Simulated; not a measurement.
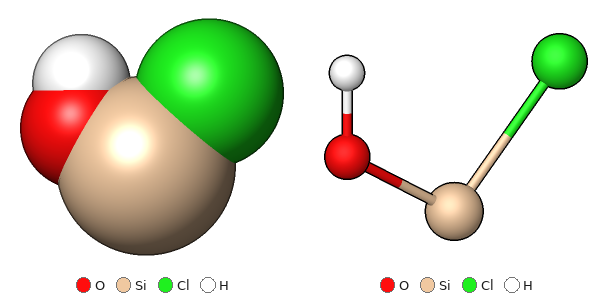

The picture comes from a calculation with the program.

The same structure drawn twice, from different directions.

Geometry: moved along internal coordinates away from the minimum.

Which formula does it have?

Answer. ClHOSi, 4 atoms: 1 chlorine, 1 hydrogen, 1 oxygen and 1 silicon.

Name some functional groups or characteristic bonds that it holds.

Answer. Among them: Si–O bond.

The run behind this (4 atoms in its input) took 1.9 s of wall time on 2 threads (processor not recorded). The program was a development build.
